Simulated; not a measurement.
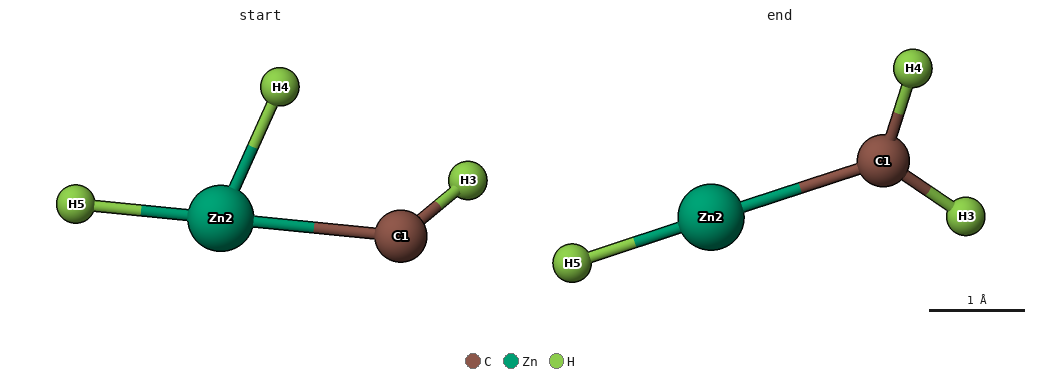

The structure of CH3Zn (multiplicity 2) before (left) and after (right) a relaxation, at one scale.

The picture is a ball-and-stick view, seen at a tilt.

The calculation used an electronic-structure code, UKS PBE-D4/def2-SVP.

The input:
```yaml
crystal:
  periodic: [false, false, false]
  atoms:
    - {symbol: C, position_ang: [-0.379147, -0.733066, 0.062762]}
    - {symbol: Zn, position_ang: [0.494930, 0.956845, -0.081817]}
    - {symbol: H, position_ang: [-0.192082, -1.447131, 0.862770]}
    - {symbol: H, position_ang: [-0.060447, 0.807960, 1.336030]}
    - {symbol: H, position_ang: [1.198937, 2.318019, -0.198427]}
basis:
  gaussian: {orbitals: def2-SVP}
magnetization: {spin_polarized: true, initial_magnetization: 1}
hamiltonian: {xc: pbe, dispersion: d4}
relax: {f_tol: 0.03, max_steps: 250}
```

Run as
```bash
dft run in.yaml --threads 2 --pin off --events-out ev --progress --plain --max-ram 4352MiB
```

What changed between the two?

H4 moves most after the best rigid fit: 1.23 Å. By element the largest moves are H 1.23 Å, C 0.89 Å, Zn 0.33 Å. Among the contacts that change: Zn2–H4 1.530 → 2.692 Å, C1–H4 2.024 → 1.107 Å, C1–H3 1.089 → 1.107 Å, Zn2–H5 1.537 → 1.542 Å. New bonds form, among them: C1–H4 (2.02 → 1.11 Å). Bonds break, among them: Zn2–H4 (1.53 → 2.69 Å). The energy falls by 3.369 eV in 9 geometry steps. Largest force component: 1.8 eV/Å at the start, 0.018 eV/Å at the end. The run took 9 s on 2 threads of Intel Xeon 6975P-C (shared host).
